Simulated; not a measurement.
# SnO2 (Pnnm): bands and screening cutoff converge together

Aim: vary empty bands and screening cutoff apart and together in G0W0 on SnO2 (Pnnm).

Calculated with an electronic-structure code; G0W0 on LDA, plane waves, PAW; PAW set soft_1.

## Step 1: The starting structure

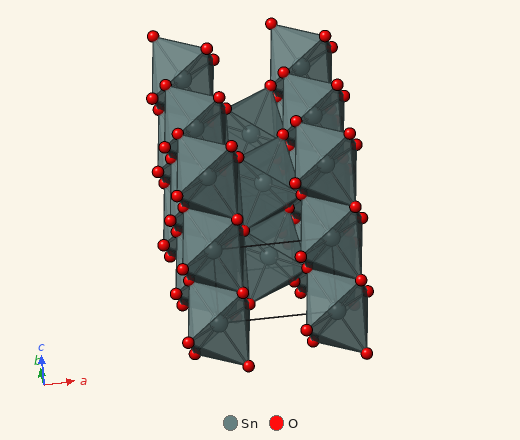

The starting structure, seen slightly off an axis (tin teal, oxygen red). 1×2×2 cells are drawn. Some periodic images of atoms are drawn too.

Structure file:

```cif
data_structure
_symmetry_space_group_name_H-M 'P 1'
_symmetry_Int_Tables_number 1
_cell_length_a 4.7880
_cell_length_b 4.8666
_cell_length_c 3.2409
_cell_angle_alpha 90.000
_cell_angle_beta 90.000
_cell_angle_gamma 90.000
_cell_volume 75.52
loop_
_atom_site_label
_atom_site_type_symbol
_atom_site_fract_x
_atom_site_fract_y
_atom_site_fract_z
_atom_site_occupancy
Sn1 Sn 0.50000 0.50000 0.50000 1
Sn2 Sn 0.00000 0.00000 0.00000 1
O3 O 0.29185 0.32104 0.00000 1
O4 O 0.79185 0.17896 0.50000 1
O5 O 0.20814 0.82104 0.50000 1
O6 O 0.70815 0.67896 0.00000 1
```

The cell and positions are those that the Materials Project relaxed with its own functionals (PBE, PBE+U or r2SCAN), kept fixed. This is not the form that SnO2 usually takes at ambient conditions.

## Step 2: 60 empty bands, screening to 50 eV

G0W0 replaces the xc potential by the self-energy, built once from these orbitals. Only a window of levels is corrected, while the sums run over the empty bands that the input names. This step takes PAW set soft_1 files.

The input, input.yaml:

```yaml
crystal:
  lattice:
    - [4.788004, 0.0, 0.0]
    - [0.0, 4.866582, 0.0]
    - [0.0, 0.0, 3.240898]
  atoms:
    - { symbol: Sn, position: [0.5, 0.5, 0.5] }
    - { symbol: Sn, position: [0.0, 0.0, 0.0] }
    - { symbol: O, position: [0.291855, 0.321042, 0.0] }
    - { symbol: O, position: [0.791855, 0.178958, 0.5] }
    - { symbol: O, position: [0.208145, 0.821042, 0.5] }
    - { symbol: O, position: [0.708145, 0.678958, 0.0] }
kpoints:
  mp_grid: { grid: [4, 4, 4] }
hamiltonian:
  xc: lda
  pseudopotentials: { kind: paw, paw: { folder: soft_1 }, xc_functional: pbe }
scf:
  occupations: { method: fixed }
gw:
  n_empty_bands: 60
  ecut_chi: 50
  qp_bands: [v2, c2]
  qp_kpoints: band_edges
  screening: { model: contour_deformation }
```

Command:

```
> dft run input.yaml --threads 2 --pin off --max-ram 92160MiB --backend cuda --events-out ev --progress --plain --runs-dir out --devices 1 --max-vram 13GiB
```

Numbers of over 12 decimals in the logs are rounded to 6 here.

The log of the run:

```text
GPUs: using 1 of 1 available (devices: 1).
Engine: dft, x86_64-unknown-linux-gnu
Pseudopotentials: kind: paw
Pseudopotential: Sn, paw, valence charge 14, recommended cutoff 420 eV (normal), soft_1/Sn.paw
Pseudopotential: O, paw, valence charge 6, recommended cutoff 420 eV (normal), soft_1/O.paw
Functional definition: SPW92
  exchange = slater_x
  correlation = pw_c
device memory: the entry about to start is reckoned to put 1.0 GiB on a device that reports 48.6 GiB free (of which the cap on the GPU budget leaves the run 13.0 GiB)
GPU FFT provider: cuFFT
GPU libraries: cuBLAS 13.8.2, cuFFT 12.4.0, cuSOLVER 12.3.4
Crystal: 6 atoms, lattice volume = 75.517 Å³
Basis set: ecut = 420 eV, 1479 PW (Γ)
Bands: 32, of which v1, the nominal top of the filled ones, is band 26 counted from 1 (25 counted from 0)
Symmetry: 8 space group operations
Space group: Pnnm (ITA 58), of the structure as read, at distance tolerance 4.2e-5 Å
k-points: 27 of 64
Non-local potential: Sn, projectors of the file, l = 0: 2, l = 1: 2, l = 2: 2, l = 3: 1
Non-local potential: O, projectors of the file, l = 0: 2, l = 1: 2, l = 2: 1
PAW form: soft (Blöchl's): semilocal exchange-correlation on the pseudo side does not see the compensation charge
PAW frozen core: Sn, regenerated for the run's functional, and the local potential with it (the file was generated under x = pbe(κ = 0.804, μ = 0.219515), c = pbe(β = 0.066725))
PAW frozen core: O, regenerated for the run's functional, and the local potential with it (the file was generated under x = pbe(κ = 0.804, μ = 0.219515), c = pbe(β = 0.066725))
PAW one-centre angular grid: Sn, 590 points (default); XC on 64 Gauss nodes
PAW one-centre angular grid: O, 110 points (default); XC on 64 Gauss nodes
Initial density: superposition of atomic densities (chi_scale 0.1, normalization cell, long waves kept (reshape's long-wave potential 0.00 eV rms))
Initial wavefunctions: pseudopotential atomic-orbital guess
GPU buffer pool allocated for 31104 grid points (all kernels)
GPU transforms: local potential and band sums: pruned to the plane-wave sphere, on 36×36×24
Functional: x = slater, c = lda
SCF iter   1: F=—  HF=-13980.935276 eV  |F-HF|=—  |Δ(HF+E_count)|=         —  Δρ=6.33e-2  dr2=2.15e0  ethr=3.10e-3  ⟨swp⟩=4.0  Hψ=3345  notcnv=0  defer=106
preconditioner: auto → Resta (q_TF=auto, 2.564 Å⁻¹)  ε∞=3.5  [insulator: Δε(μ)=1.030 eV  Ē_g=19.400 eV  n_scr=18 (ndim 8)  ℏωp=30.8 eV  f_vac=0.000  ε∞_Penn≈3.5]
SCF iter   2: F=—  HF=-13980.461484 eV  |F-HF|=—  |Δ(HF+E_count)|=   4.74e-1  Δρ=3.27e-2  dr2=4.12e-1  ethr=3.10e-3  ⟨swp⟩=2.9  Hψ=1794  notcnv=0  defer=108
SCF iter   3: F=—  HF=-13980.362559 eV  |F-HF|=—  |Δ(HF+E_count)|=   9.89e-2  Δρ=9.58e-3  dr2=6.90e-2  ethr=7.93e-4  ⟨swp⟩=3.0  Hψ=1539  notcnv=0  defer=108
SCF iter   4: F=—  HF=-13980.346016 eV  |F-HF|=—  |Δ(HF+E_count)|=   1.65e-2  Δρ=1.91e-3  dr2=1.84e-3  ethr=1.33e-4  ⟨swp⟩=2.0  Hψ=1163  notcnv=0  defer=108
SCF iter   5: F=—  HF=-13980.346421 eV  |F-HF|=—  |Δ(HF+E_count)|=   4.05e-4  Δρ=5.58e-4  dr2=1.67e-4  ethr=3.53e-6  ⟨swp⟩=2.9  Hψ=1249  notcnv=0  defer=108
SCF iter   6: F=—  HF=-13980.346462 eV  |F-HF|=—  |Δ(HF+E_count)|=   4.04e-5  Δρ=6.99e-5  dr2=2.82e-6  ethr=3.21e-7  ⟨swp⟩=2.1  Hψ=1238  notcnv=0  defer=97
SCF iter   7: F=-13980.346462 eV  HF=-13980.346462 eV  |F-HF|=2.17e-8  |Δ(HF+E_count)|=   4.49e-7  Δρ=9.16e-6  dr2=7.11e-8  ethr=1.92e-10  ⟨swp⟩=8.4  Hψ=3978  notcnv=0
SCF 1 converged in 7 iterations: F = -13980.346462 eV  dr2 = 7.11e-8
[...]
device memory: the entry about to start is reckoned to put 1.1 GiB (of the 1.1 GiB reckoned in all, the device holds 0.1 GiB already) on a device that reports 61.2 GiB free (of which the cap on the GPU budget leaves the run 12.9 GiB)
NSCF: frozen V_eff on 27 k-points, pencils in batches of 32, up to order 128
[...]
k-point 1: bands = [... 22 lower, 5.8229, 7.5598, 7.6305, 7.9049, 11.4987, 14.4857, 16.1613, 16.2707, ... 2 higher]
  k-point 2: bands = [... 22 lower, 6.8304, 6.8304, 7.2453, 7.2453, 13.7399, 13.7399, 17.4752, 17.4752, ... 2 higher]
  k-point 26: bands = [... 22 lower, 7.4489, 7.4489, 7.6338, 7.6338, 12.5276, 12.5276, 16.7217, 16.7217, ... 2 higher]
--- G₀W₀: contour deformation, 7 samples at zero and on the imaginary axis and 2 off it, 64 q-points, 60 empty bands' worth ---
  eigenvalues of the whole cell's RPA ε∞ on this k-mesh (on a slab, of 1 + 4πα/V) = 5.5042, 5.9791, 6.0130; static W/v taken at q = 0 is 0.173702
  gw.qp_kpoints: band_edges: 15 of 27 stored k-points solved, in 1 pass; an edge of the gap read off the rows below is read off those points alone
    valence top: of the k-points left out ik 19 came nearest to being solved in a further pass, in band 26 (counted from 1, as in the quasiparticle table): it holds the edge there only if its correction is more favourable than any solved in that band by at least 0.483 eV; those differ by 0.287 eV
    conduction bottom: of the k-points left out ik 21 came nearest to being solved in a further pass, in band 27 (counted from 1, as in the quasiparticle table): it holds the edge there only if its correction is more favourable than any solved in that band by at least 3.273 eV; those differ by 1.121 eV
  `?` marks the rows in doubt; gw_qp.tsv's column doubts and the gw_qp event give each row's grounds
    ik  band        ε_KS         Σx   Σc(E_QP)       V_xc       Z   E_QP_lin       E_QP  E_QP is
     0    25      7.6681   -26.1364     5.2396   -20.7783  0.7265     7.5491     7.5496  root
     0    26      8.2872   -26.1140     5.0483   -20.9164  0.7341     8.1370     8.1378  root
     0    27      8.9715   -15.6815    -2.3673   -19.1286  0.8008    10.0990    10.0512  root
     0    28     13.8104   -12.5264    -4.1564   -18.6382  0.7622    15.6618    15.7658  root ?
     1    25      7.6305   -26.3476     5.3613   -20.8098  0.7245     7.4528     7.4540  root
     1    26      7.9049   -26.3026     5.6619   -20.3511  0.7204     7.6113     7.6153  root
     1    27     11.4987   -16.0972    -2.9711   -20.7382  0.7838    13.1584    13.1687  root ?
     1    28     14.4857   -14.2216    -4.3234   -20.7562  0.7573    16.6424    16.6969  root
     2    25      7.2453   -26.0477     5.7407   -19.9593  0.7100     6.8899     6.8976  root
     2    26      7.2453   -26.0477     5.7407   -19.9593  0.7100     6.8899     6.8976  root
     2    27     13.7399   -14.9277    -3.9602   -21.0754  0.7656    15.8625    15.9274  root
     2    28     13.7399   -14.9277    -3.9602   -21.0754  0.7656    15.8625    15.9274  root
     3    25      7.6918   -26.2327     5.2773   -20.8221  0.7261     7.5579     7.5585  root
     3    26      7.9845   -26.2239     5.4996   -20.4716  0.7237     7.7290     7.7318  root
     3    27     10.3179   -16.2701    -2.5178   -20.0583  0.7903    11.6729    11.5883  root ?
     3    28     13.4004   -13.4795    -3.9141   -19.2661  0.7718    15.1990    15.2729  root
     4    25      7.5722   -26.2573     5.3911   -20.6684  0.7226     7.3727     7.3743  root
[...]
4    27     11.9534   -15.6246    -3.2162   -20.6052  0.7801    13.6715    13.7178  root ?
[...]
6    27     12.1652   -15.2445    -3.3096   -20.2460  0.7802    13.8360    13.8570  root ?
     6    28     12.1652   -15.2445    -3.3096   -20.2460  0.7802    13.8360    13.8570  root ?
[...]
9    27     10.2310   -16.1748    -2.5376   -19.9881  0.7908    11.5895    11.5067  root ?
[...]
10    27     11.9506   -15.6652    -3.2074   -20.6385  0.7765    13.6664    13.7165  root ?
[...]
12    27     11.0298   -16.0402    -2.8822   -20.3387  0.8078    12.5846    12.4460  root ?
[...]
13    27     12.2169   -15.3225    -3.3509   -20.5042  0.7797    13.9854    14.0477  root ?
[...]
18    27     12.0051   -15.1008    -3.3025   -20.0783  0.7810    13.6624    13.6800  root ?
    18    28     12.0051   -15.1008    -3.3025   -20.0783  0.7810    13.6624    13.6800  root ?
[...]
22    28     12.9243   -14.8364    -3.6607   -20.4791  0.7945    14.8753    14.9063  root
    26    25      7.6338   -26.4217     5.7648   -20.3357  0.7175     7.3080     7.3127  root
    26    26      7.6338   -26.4217     5.7648   -20.3357  0.7175     7.3080     7.3127  root
    26    27     12.5276   -13.6050    -3.6132   -19.1494  0.7904    14.3865    14.4587  root
    26    28     12.5276   -13.6050    -3.6132   -19.1494  0.7904    14.3865    14.4587  root
[key lines of the parts left out:]
SCF converged after 7 iterations
Free energy (F): -13980.346462 eV
Fermi energy:    8.287181 eV
```

The job ended after 12 s (1 × NVIDIA H100 80GB HBM3 (shared by 6 runs) with 2 threads of AMD EPYC 7R13 (Zen 3), shared host; peak memory 1.1 GiB).

This step gave:

| Quantity | Value |
| --- | --- |
| bands summed | 86 |
| RPA ε∞ on this mesh (eigenvalues) | 5.504, 5.979, 6.013 |
| plane waves in the screening matrix | 63 |
| q-points in the mesh | 64 |
| G0W0 gap on the mesh | 1.913 eV |
| k of the valence top | 0, 0, 0 |
| k of the conduction bottom | 0, 0, 0 |
| starting gap on the mesh | 0.6843 eV |
| Z at the valence top | 0.7341 |
| Z at the conduction bottom | 0.8008 |
| least direct G0W0 gap on the computed points | 1.913 eV |

The gap on the mesh goes from 0.68 eV to 1.91 eV, a correction of +1.23 eV. Between the two edge states, bare exchange in place of the xc potential would open the gap by 8.64 eV, and correlation takes back 7.42 eV.

## Step 3: 315 empty bands, screening to 50 eV

input.yaml, as its differences from that of step 2:

```diff
@@ -20,3 +20,3 @@
 gw:
-  n_empty_bands: 60
+  n_empty_bands: 315
   ecut_chi: 50
```

The log of the run:

```text
GPUs: using 1 of 1 available (devices: 1).
[...]
GPU FFT provider: cuFFT
GPU libraries: cuBLAS 13.8.2, cuFFT 12.4.0, cuSOLVER 12.3.4
Crystal: 6 atoms, lattice volume = 75.517 Å³
Basis set: ecut = 420 eV, 1479 PW (Γ)
Bands: 32, of which v1, the nominal top of the filled ones, is band 26 counted from 1 (25 counted from 0)
Symmetry: 8 space group operations
[...]
k-points: 27 of 64
[...]
22    28     12.9243   -14.8364    -4.2397   -20.4791  0.7926    14.4399    14.3274  root ?
    26    25      7.6338   -26.4217     5.5646   -20.3357  0.7186     7.0980     7.1124  root
    26    26      7.6338   -26.4217     5.5646   -20.3357  0.7186     7.0980     7.1124  root
    26    27     12.5276   -13.6050    -4.1968   -19.1494  0.7904    13.9533    13.8752  root ?
    26    28     12.5276   -13.6050    -4.1968   -19.1494  0.7904    13.9533    13.8752  root ?
[key lines of the parts left out:]
SCF converged after 7 iterations
Free energy (F): -13980.346462 eV
Fermi energy:    8.287181 eV
```

Wall time 34 s (1 × NVIDIA H100 80GB HBM3 (shared by 6 runs) with 2 threads); peak memory 1.4 GiB.

This step gave:

```
bands summed                                 : 341
RPA ε∞ on this mesh (eigenvalues)            : 5.546, 6.014, 6.049
plane waves in the screening matrix          : 63
G0W0 gap on the mesh                         : 1.799 eV
k of the valence top                         : 0, 0, 0
k of the conduction bottom                   : 0, 0, 0
starting gap on the mesh                     : 0.6843 eV
least direct G0W0 gap on the computed points : 1.799 eV
```

Against the run with 4×4×4 mesh, 60 empty bands, screening to 50 eV, PAW set soft_1 files, the gap moves by −0.11 eV.

## Step 4: 171 empty bands, screening to 100 eV

Another rung: the empty bands reach about as high as the screening cutoff, so the two stay in balance.

input.yaml, as its differences from that of step 3:

```diff
@@ -20,4 +20,4 @@
 gw:
-  n_empty_bands: 315
-  ecut_chi: 50
+  n_empty_bands: 171
+  ecut_chi: 100
   qp_bands: [v2, c2]
```

The log of the run:

```text
GPUs: using 1 of 1 available (devices: 1).
[...]
GPU FFT provider: cuFFT
GPU libraries: cuBLAS 13.8.2, cuFFT 12.4.0, cuSOLVER 12.3.4
Crystal: 6 atoms, lattice volume = 75.517 Å³
Basis set: ecut = 420 eV, 1479 PW (Γ)
Bands: 32, of which v1, the nominal top of the filled ones, is band 26 counted from 1 (25 counted from 0)
Symmetry: 8 space group operations
[...]
k-points: 27 of 64
[...]
22    28     12.9243   -14.8364    -4.2577   -20.4791  0.7862    14.4317    14.3093  root ?
    26    25      7.6338   -26.4217     5.6113   -20.3357  0.7126     7.1478     7.1591  root
    26    26      7.6338   -26.4217     5.6113   -20.3357  0.7126     7.1478     7.1591  root
    26    27     12.5276   -13.6050    -4.2134   -19.1494  0.7845    13.9435    13.8585  root ?
    26    28     12.5276   -13.6050    -4.2134   -19.1494  0.7845    13.9435    13.8585  root ?
[key lines of the parts left out:]
SCF converged after 7 iterations
Free energy (F): -13980.346462 eV
Fermi energy:    8.287181 eV
```

Run time: 21 s. Hardware: 1 × NVIDIA H100 80GB HBM3 (shared by 6 runs) with 2 threads; peak memory 1.3 GiB; 28 s of CPU time.

The G0W0 gap on the mesh is 1.874 eV.

## Step 5: 891 empty bands, screening to 100 eV

input.yaml, as its differences from that of step 4:

```diff
@@ -20,3 +20,3 @@
 gw:
-  n_empty_bands: 171
+  n_empty_bands: 891
   ecut_chi: 100
```

The log of the run:

```text
GPUs: using 1 of 1 available (devices: 1).
[...]
GPU FFT provider: cuFFT
GPU libraries: cuBLAS 13.8.2, cuFFT 12.4.0, cuSOLVER 12.3.4
Crystal: 6 atoms, lattice volume = 75.517 Å³
Basis set: ecut = 420 eV, 1479 PW (Γ)
Bands: 32, of which v1, the nominal top of the filled ones, is band 26 counted from 1 (25 counted from 0)
Symmetry: 8 space group operations
[...]
k-points: 27 of 64
[...]
1    28     14.4857   -14.2216    -5.1752   -20.7562  0.7508    15.9248    15.8451  root
[...]
26    25      7.6338   -26.4217     5.4724   -20.3357  0.7124     6.9971     7.0202  root
    26    26      7.6338   -26.4217     5.4724   -20.3357  0.7124     6.9971     7.0202  root
    26    27     12.5276   -13.6050    -4.4087   -19.1494  0.7840    13.7260    13.6631  root
    26    28     12.5276   -13.6050    -4.4087   -19.1494  0.7840    13.7260    13.6631  root
[key lines of the parts left out:]
SCF converged after 7 iterations
Free energy (F): -13980.346462 eV
Fermi energy:    8.287181 eV
```

It took 98 s on 1 × NVIDIA H100 80GB HBM3 (shared by 6 runs) with 2 threads; peak memory 2.7 GiB.

The G0W0 gap on the mesh is 1.842 eV.

## Step 6: 60 empty bands, screening to 150 eV

input.yaml, as its differences from that of step 5:

```diff
@@ -20,4 +20,4 @@
 gw:
-  n_empty_bands: 891
-  ecut_chi: 100
+  n_empty_bands: 60
+  ecut_chi: 150
   qp_bands: [v2, c2]
```

The log of the run:

```text
GPUs: using 1 of 1 available (devices: 1).
[...]
GPU FFT provider: cuFFT
GPU libraries: cuBLAS 13.8.2, cuFFT 12.4.0, cuSOLVER 12.3.4
Crystal: 6 atoms, lattice volume = 75.517 Å³
Basis set: ecut = 420 eV, 1479 PW (Γ)
Bands: 32, of which v1, the nominal top of the filled ones, is band 26 counted from 1 (25 counted from 0)
Symmetry: 8 space group operations
[...]
k-points: 27 of 64
[...]
18    28     12.0051   -15.1008    -3.1487   -20.0783  0.7725    13.7580    13.8338  root ?
[...]
26    25      7.6338   -26.4217     5.9206   -20.3357  0.7101     7.4672     7.4684  root
    26    26      7.6338   -26.4217     5.9206   -20.3357  0.7101     7.4672     7.4684  root
    26    27     12.5276   -13.6050    -3.5462   -19.1494  0.7837    14.4433    14.5258  root
    26    28     12.5276   -13.6050    -3.5462   -19.1494  0.7837    14.4433    14.5258  root
[key lines of the parts left out:]
SCF converged after 7 iterations
Free energy (F): -13980.346462 eV
Fermi energy:    8.287181 eV
```

It took 21 s on 1 × NVIDIA H100 80GB HBM3 (shared by 6 runs) with 2 threads; peak memory 1.5 GiB; 21 s of CPU time.

The G0W0 gap on the mesh is 1.933 eV.

## Step 7: 315 empty bands, screening to 150 eV

input.yaml, as its differences from that of step 6:

```diff
@@ -20,3 +20,3 @@
 gw:
-  n_empty_bands: 60
+  n_empty_bands: 315
   ecut_chi: 150
```

The log of the run:

```text
GPUs: using 1 of 1 available (devices: 1).
[...]
GPU FFT provider: cuFFT
GPU libraries: cuBLAS 13.8.2, cuFFT 12.4.0, cuSOLVER 12.3.4
Crystal: 6 atoms, lattice volume = 75.517 Å³
Basis set: ecut = 420 eV, 1479 PW (Γ)
Bands: 32, of which v1, the nominal top of the filled ones, is band 26 counted from 1 (25 counted from 0)
Symmetry: 8 space group operations
[...]
k-points: 27 of 64
[...]
8    28     13.9390   -14.9890    -4.8631   -21.1768  0.7548    15.3416    15.2638  root ?
[...]
26    25      7.6338   -26.4217     5.4484   -20.3357  0.7098     6.9696     6.9962  root
    26    26      7.6338   -26.4217     5.4484   -20.3357  0.7098     6.9696     6.9962  root
    26    27     12.5276   -13.6050    -4.3935   -19.1494  0.7823    13.7434    13.6784  root
    26    28     12.5276   -13.6050    -4.3935   -19.1494  0.7823    13.7434    13.6784  root
[key lines of the parts left out:]
SCF converged after 7 iterations
Free energy (F): -13980.346462 eV
Fermi energy:    8.287181 eV
```

Run time: 39 s. Hardware: 1 × NVIDIA H100 80GB HBM3 (shared by 6 runs) with 2 threads; peak memory 1.7 GiB.

The G0W0 gap on the mesh is 1.917 eV.

(Continued in part 2 of 2.)

[Paths, hosts, dates, memory and timing lines, banners, echoed tables and standing remarks are left out of the program output.]

[Logs are printed without paths, hosts, clocks, repeated set-up lines and the standing remarks that a program may print on its own settings, such as how far it seeks lower states.]

[Runs of the session that timed out or met a known fault of the program may be left out.]

[Cells called generated may have been cut or substituted from an entry of the Crystallography Open Database or the Materials Project.]

[Hosts, paths, dates, database ids (printed as entryN), source tags and the programs' standing remarks are cut or masked in the printed files.]
